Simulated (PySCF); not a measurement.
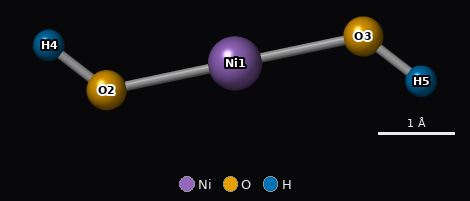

**Figure 1.** The structure as given in the input (ball-and-stick view, seen on its broad side; atoms are numbered from 1 in the order of the input). Sticks mark near contacts. Bond lengths as drawn: H–O 0.97 Å and Ni–O 1.73 Å.

## Run report: NiH₂O₂, frequency calculation

System: NiH₂O₂, multiplicity 3.
Method: UKS-based PBE, Ni def2-TZVP, O def2-TZVP, H def2-TZVP; non-relativistic Hamiltonian; density fitting (PySCF 2.14.0).

**Input file**
```python
from pyscf import gto, scf, dft
mol = gto.M(atom='''
Ni     0.000000     0.000000     0.000000
O      0.000200     0.000000     1.728286
O     -0.000200     0.000000    -1.728286
H     -0.737932     0.000000     2.354688
H      0.737932     0.000000    -2.354688''',
    basis={'Ni': 'def2-TZVP', 'O': 'def2-TZVP', 'H': 'def2-TZVP'},
    charge=0, spin=2)
mf = dft.UKS(mol, xc='PBE')
mf.grids.atom_grid = (75, 302)
aux = {'Ni': 'def2-universal-JKFIT', 'O': 'def2-universal-JKFIT', 'H': 'def2-universal-JKFIT'}
mf = mf.density_fit(auxbasis=aux)
mf.conv_tol = 1e-09
mf.diis_space = 10
mf.max_cycle = 60
mf.verbose = 4
mf.kernel()
```

The script is an equivalent of the set-up of the self-consistent field. The run itself was carried out by a driver, which started from the orbitals of the step before it where there was one and computed the further properties.

Command:
```bash
OMP_NUM_THREADS=4 python axn.py task.json out
```

**Output**
```
init E= -1659.69334588396
  alpha nocc = 24  HOMO = -0.223496633595846  LUMO = -0.0263708688088613
  beta  nocc = 22  HOMO = -0.213192523710614  LUMO = -0.178469776371724
  HOMO = -0.213192523711  LUMO = -0.178469776372  gap/eV = 0.94485
cycle= 1 E= -1659.69334588015  delta_E= 3.8e-09  |g|= 0.000132  |ddm|= 5.2e-05
  alpha nocc = 24  HOMO = -0.223469469415825  LUMO = -0.0263592187464781
  beta  nocc = 22  HOMO = -0.213124926139364  LUMO = -0.178422950924467
  HOMO = -0.213124926139  LUMO = -0.178422950924  gap/eV = 0.94429
cycle= 2 E= -1659.69334569128  delta_E= 1.89e-07  |g|= 0.000935  |ddm|= 0.000365
  alpha nocc = 24  HOMO = -0.223493143696859  LUMO = -0.0263693744747044
  beta  nocc = 22  HOMO = -0.213184014892591  LUMO = -0.178463847521542
  HOMO = -0.213184014893  LUMO = -0.178463847522  gap/eV = 0.94478
cycle= 3 E= -1659.69334588402  delta_E= -1.93e-07  |g|= 7e-07  |ddm|= 0.00032
  alpha nocc = 24  HOMO = -0.223493218684921  LUMO = -0.0263694025302215
  beta  nocc = 22  HOMO = -0.213184072859866  LUMO = -0.178463908195887
  HOMO = -0.21318407286  LUMO = -0.178463908196  gap/eV = 0.94478
cycle= 4 E= -1659.69334588402  delta_E= -9.09e-13  |g|= 3.22e-07  |ddm|= 4.01e-07
  alpha nocc = 24  HOMO = -0.223493276218514  LUMO = -0.0263694309306572
  beta  nocc = 22  HOMO = -0.213184252618421  LUMO = -0.178464024786235
  HOMO = -0.213184252618  LUMO = -0.178464024786  gap/eV = 0.94479
Extra cycle  E= -1659.69334588402  delta_E= -9.09e-13  |g|= 2.45e-06  |ddm|= 1.06e-06
converged SCF energy = -1659.69334588402  <S^2> = 2.0038063  2S+1 = 3.0025365
```

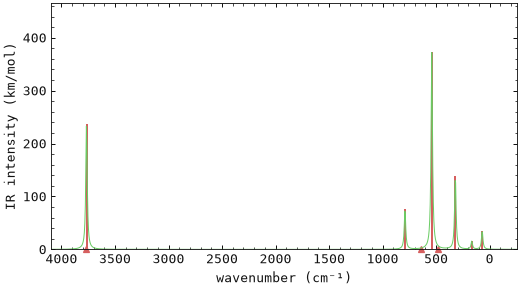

**Figure 2.** Harmonic infrared spectrum, unscaled: sticks (degenerate modes added up, dark ones marked on the axis) with a Lorentzian envelope of 16 cm⁻¹ full width, scaled to the tallest stick. 9 modes from 69 to 3769 cm⁻¹, none imaginary. The strongest line is at 541 cm⁻¹ (372 km/mol). All modes, in cm⁻¹ (km/mol): 69 (34), 167 (15.0), 321 (139), 483 (0.0), 541 (372), 643 (0.0), 791 (76), 3766 (238), 3769 (0.0).

**Key numbers**

```csv
quantity,value
outcome,converged
total energy,−1659.693346 hartree
⟨S²⟩,2.004
zero-point energy,0.024033 hartree
dipole moment,0.00 D
"wavenumbers, lowest and highest",69 and 3769 cm⁻¹
hardware,"4 threads of Arm Neoverse V2, 24 GiB of memory available, shared host"
wall time,71 s (CPU time 3.9 min)
peak memory,1.4 GiB
```
